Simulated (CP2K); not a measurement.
# C2H4BN (SMILES B1C=NC1), step by step

Aim: a structure relaxation (GFN0-xTB), then molecular dynamics (GFN0-xTB) of C2H4BN. 

The results are computed with CP2K 2026.2.

3 further runs of the same task are left out: 2 that didn't finish, 1 set aside as unsound or not needed.

## 1. The system as given

C2H4BN has 8 atoms, charge 0, and is taken as a singlet. As SMILES, `B1C=NC1`. The shape is that of a GFN2-xTB optimisation. The run starts from this shape.

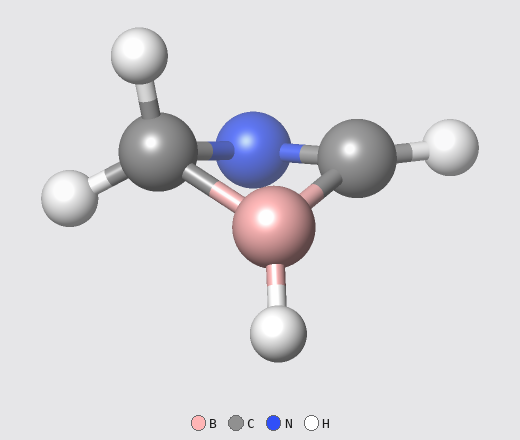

Viewed from a chosen angle; boron pink, carbon grey, nitrogen blue, hydrogen white.

## 2. A structure relaxation at GFN0-xTB (run 1)

The input, calc.inp:

```
&global
 project_name calc
 run_type GEO_OPT
 print_level LOW
&end global

&motion
 &geo_opt
  optimizer BFGS
  max_iter 100
  max_force 4.5E-04
  rms_force 3.0E-04
 &end geo_opt
 &print
  &trajectory
   &each
    geo_opt 1
   &end each
  &end trajectory
  &forces ON
   &each
    geo_opt 1
   &end each
  &end forces
  &restart OFF
  &end restart
  &restart_history OFF
  &end restart_history
 &end print
&end motion

&force_eval
 method QUICKSTEP
 &dft
  # Quickstep
  &qs
   method XTB
   eps_default 1.0E-10
   &xtb
    gfn_type 0
    check_atomic_charges F
   &end xtb
  &end qs
  &poisson
   periodic NONE
   poisson_solver ANALYTIC
  &end poisson
  &scf
   scf_guess ATOMIC
   eps_scf 1.0E-06
   max_scf 150
   added_mos 2
   &diagonalization
    algorithm STANDARD
   &end diagonalization
   &mixing
    method DIRECT_P_MIXING
    alpha 0.4
   &end mixing
   &smear ON
    method FERMI_DIRAC
    electronic_temperature [K] 300
   &end smear
  &end scf
  &print
   &moments
    periodic F
    reference COM
    max_moment 1
   &end moments
   &mulliken OFF
   &end mulliken
   &hirshfeld OFF
   &end hirshfeld
  &end print
 &end dft
 # atoms, cell and kinds
 &subsys
  # box in angstrom
  &cell
   abc 14.1 15.3 14.4
   periodic NONE
  &end cell
  &coord
   UNIT bohr
   B     -0.4072738     1.1087779    -1.2524916
   C      0.9281390     1.7143028     1.1882031
   N      0.0918596    -0.4823526     1.8800129
   C     -0.0669152    -1.7702387    -0.5556551
   H     -2.1732795     2.1047959    -2.1112398
   H      1.5289963     3.1446743     2.5026588
   H      1.7124887    -2.6971116    -0.9714515
   H     -1.6140151    -3.1228291    -0.6800368
  &end coord
  &topology
   &center_coordinates
   &end center_coordinates
  &end topology
 &end subsys
&end force_eval
```

Command:

```sh
$ OMP_NUM_THREADS=1 cp2k.psmp -i calc.inp > calc.out 2>&1
```

The log of the run:

```text
CP2K| version string:                                       CP2K version 2026.2
[...]
 GLOBAL| Method name                                                        CP2K
[...]
 GLOBAL| Run type                                                        GEO_OPT
[...]
                             - Atoms:                                          8
[...]
                             - Spherical basis functions:                     24
[...]
 Number of electrons:                                                         20
[...]
 ENERGY| Total FORCE_EVAL ( QS ) energy [hartree]            -10.640867711623164
[...]
 OPT| Step number                                                              0
[...]
 OPT| Total energy [hartree]                                      -10.6408677116
[...]
 OPT| Step number                                                             16
[...]
 OPT| Total energy [hartree]                                      -10.6516533140
[...]
 OPT| Step number                                                             17
[...]
 OPT| Total energy [hartree]                                      -10.6516536422
[...]
 ***                    GEOMETRY OPTIMIZATION COMPLETED                      ***
[...]
  Fermi energy:                                                -0.35746130381876
[...]
 TB_DIPOLE| Moment [Debye]         -1.58667821       2.81829080      -2.95873335
 TB_DIPOLE| Derivative [a.u.]       0.00000000       0.00000000       0.00000000
 ENERGY| Total FORCE_EVAL ( QS ) energy [hartree]            -10.651653642211196
[...]
```

Wall time 0.42 s (1 thread of Arm Neoverse V1, shared host).

Step by step:

```csv
step,energy from the first frame kept (eV),largest force (eV/Å)
1,0.0000,1.1598
2,-0.0543,1.8574
3,-0.0917,0.9277
4,-0.1257,0.4894
5,-0.1589,0.3551
6,-0.1818,0.3063
7,-0.2033,0.3692
8,-0.2165,0.2810
9,-0.2236,0.3570
10,-0.2257,0.3709
11,-0.2293,0.1703
12,-0.2299,0.1014
13,-0.2304,0.0701
14,-0.2308,0.0560
15,-0.2310,0.0272
16,-0.2310,0.0125
17,-0.2310,0.0090
18,-0.2310,0.0090
```

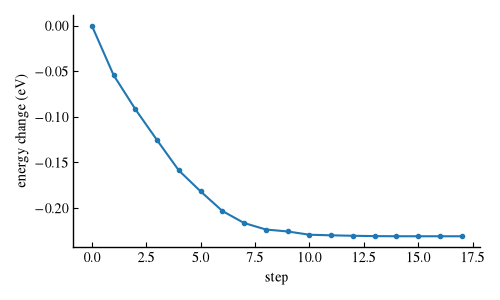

Energy along the run.

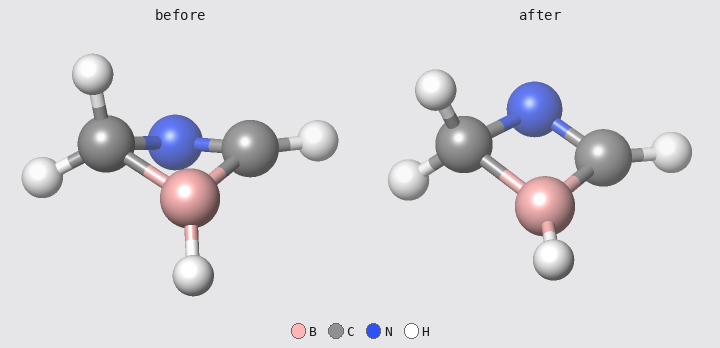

Before and after, at one scale.

After the run. Bond lengths: B1–C2 1.565 Å, C2–N3 1.307 Å, B1–C4 1.606 Å, N3–C4 1.486 Å, B1–H5 1.160 Å, C2–H6 1.086 Å, C4–H7 1.086 Å, C4–H8 1.086 Å. Some angles: B1–C2–N3 94.3°, C2–B1–C4 82.7°, C2–N3–C4 96.9°, B1–C4–N3 86.1°, B1–C2–H6 144.6°, N3–C2–H6 121.1°, C2–B1–H5 139.7°, C4–B1–H5 137.6°, B1–C4–H7 117.7°, B1–C4–H8 117.5°.

## 3. Molecular dynamics at GFN0-xTB (NVE dynamics) (run 2)

The input, run.py:

```python
import numpy as np
from ase import Atoms
from ase.calculators.cp2k import CP2K
from ase import units
from ase.md.verlet import VelocityVerlet
from ase.md.velocitydistribution import MaxwellBoltzmannDistribution, Stationary, ZeroRotation

atoms = Atoms(['B', 'C', 'N', 'C', 'H', 'H', 'H', 'H'],
              positions=[(6.832171, 8.248866, 6.461735),
                         (7.480419, 8.527965, 7.858312),
                         (7.687850, 7.265558, 8.123930),
                         (7.119434, 6.720834, 6.863351),
                         (6.367656, 8.827288, 5.569538),
                         (7.766588, 9.303786, 8.562475),
                         (7.860167, 6.177654, 6.284167),
                         (6.261104, 6.081719, 7.048063)])
atoms.set_cell([13.6, 15.2, 15.0])
atoms.center()
cp2k_input = """
&FORCE_EVAL
   METHOD QUICKSTEP
   &DFT
      CHARGE 0
      MULTIPLICITY 1
      &QS
         METHOD XTB
         EPS_DEFAULT 1.0E-10
         &XTB
            GFN_TYPE 0
            CHECK_ATOMIC_CHARGES F
         &END XTB
      &END QS
      &POISSON
         PERIODIC NONE
         POISSON_SOLVER ANALYTIC
      &END POISSON
      &SCF
         SCF_GUESS ATOMIC
         EPS_SCF 1.0E-06
         MAX_SCF 150
         ADDED_MOS 2
         &DIAGONALIZATION
            ALGORITHM STANDARD
         &END DIAGONALIZATION
         &MIXING
            METHOD DIRECT_P_MIXING
            ALPHA 0.4
         &END MIXING
         &SMEAR ON
            METHOD FERMI_DIRAC
            ELECTRONIC_TEMPERATURE [K] 300
         &END SMEAR
      &END SCF
      &PRINT
         &MOMENTS
            PERIODIC F
            REFERENCE COM
            MAX_MOMENT 1
         &END MOMENTS
         &MULLIKEN OFF
         &END MULLIKEN
         &HIRSHFELD OFF
         &END HIRSHFELD
      &END PRINT
   &END DFT
   &SUBSYS
   &END SUBSYS
&END FORCE_EVAL
"""
calc = CP2K(command="cp2k.psmp -s", label="calc", inp=cp2k_input, basis_set=None, basis_set_file=None, potential_file=None, pseudo_potential=None, xc=None, cutoff=None, max_scf=None, charge=None, uks=False,
            force_eval_method=None, print_level="LOW", poisson_solver=None, stress_tensor=False)
atoms.calc = calc
MaxwellBoltzmannDistribution(atoms, temperature_K=300, rng=np.random.default_rng(2513))
Stationary(atoms)
ZeroRotation(atoms)
dyn = VelocityVerlet(atoms, timestep=0.25 * units.fs, trajectory="md.traj")
def report():
    print(f"{dyn.nsteps:4d} {atoms.get_potential_energy():16.6f} {atoms.get_kinetic_energy():10.6f} {atoms.get_temperature():8.1f}")
dyn.attach(report)
print("step   Epot/eV   Ekin/eV   T/K")
dyn.run(30)
```

Command:

```sh
$ OMP_NUM_THREADS=1 python run.py
```

The log of the run:

```text
run.py:73: DeprecationWarning: Use thermalize_momenta
  MaxwellBoltzmannDistribution(atoms, temperature_K=300, rng=np.random.default_rng(2513))
step   Epot/eV   Ekin/eV   T/K
   0      -289.846236   0.279478    270.3
   1      -289.844154   0.277376    268.2
   2      -289.837782   0.271002    262.1
   3      -289.827207   0.260448    251.9
   4      -289.812868   0.246155    238.0
   5      -289.795584   0.228941    221.4
   6      -289.776536   0.209983    203.1
   7      -289.757189   0.190736    184.4
   8      -289.739151   0.172796    167.1
   9      -289.723980   0.157706    152.5
  10      -289.712971   0.146750    141.9
  11      -289.706962   0.140758    136.1
  12      -289.706209   0.139982    135.4
  13      -289.710347   0.144061    139.3
  14      -289.718457   0.152088    147.1
  15      -289.729223   0.162759    157.4
  16      -289.741130   0.174574    168.8
  17      -289.752676   0.186041    179.9
  18      -289.762541   0.195847    189.4
  19      -289.769711   0.202982    196.3
  20      -289.773530   0.206790    200.0
  21      -289.773704   0.206973    200.2
  22      -289.770257   0.203551    196.8
  23      -289.763471   0.196800    190.3
  24      -289.753808   0.187180    181.0
  25      -289.741843   0.175259    169.5
  26      -289.728201   0.161660    156.3
  27      -289.713509   0.147010    142.2
  28      -289.698363   0.131900    127.6
  29      -289.683301   0.116870    113.0
  30      -289.668794   0.102389     99.0
```

calc.out, shortened:

```text
CP2K| version string:                                       CP2K version 2026.2
[...]
 GLOBAL| Method name                                                        CP2K
[...]
 GLOBAL| Run type                                                   ENERGY_FORCE
[...]
  Fermi energy:                                                -0.35610531160304
[...]
 TB_DIPOLE| Moment [Debye]         -1.79813944       2.88935745      -3.29653536
 TB_DIPOLE| Derivative [a.u.]       0.00000000       0.00000000       0.00000000
 EEQ| Molecular solver time[s]                                             0.000
[...]
 ENERGY| Total FORCE_EVAL ( QS ) energy [hartree]            -10.646659810494189
[...]
 Number of electrons:                                                         20
[...]
```

Wall time 1.3 s (1 thread of Arm Neoverse V1, shared host).

Step by step:

```csv
step,potential energy change (eV),largest force (eV/Å),temperature (K)
0,0.0000,0.0090,270
2,0.0085,0.7266,262
4,0.0334,1.5252,238
6,0.0697,2.3014,203
8,0.1071,2.9376,167
10,0.1333,3.3162,142
12,0.1400,3.3650,135
14,0.1278,3.0906,147
16,0.1051,2.5746,169
18,0.0837,1.9359,189
20,0.0727,1.2862,200
22,0.0760,0.8866,197
24,0.0924,0.8782,181
26,0.1180,1.0665,156
28,0.1479,1.3236,128
30,0.1774,1.5014,99
```

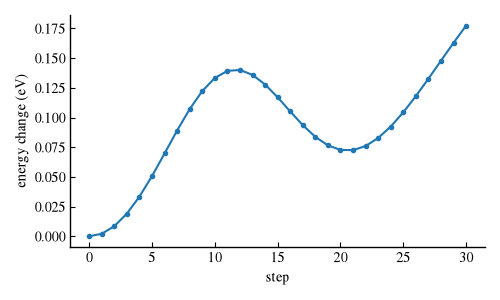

Energy along the run.

## 4. What came out

```
                                                  quantity         value
                  run 1, GFN0-xTB: total energy at the end  -10.65165 Eh
run 1, GFN0-xTB: dipole moment (from atomic charges alone)        4.38 D
                        run 1, GFN0-xTB: dispersion energy  -4.17 kJ/mol
       run 2, GFN0-xTB: potential energy of the last frame  -10.64513 Eh
```

What this shows: The dipole (run 1, GFN0-xTB) comes from point charges on the atoms alone, without atomic dipoles, so it is partial. The optimisation (run 1, GFN0-xTB) took 17 steps and changed the energy by -0.294 eV. The run spans only 8 fs, so it is not equilibrated: the temperature averages 167 K over its second half, against 270 K at the start, as kinetic energy flows into the vibrations of a start near a minimum.
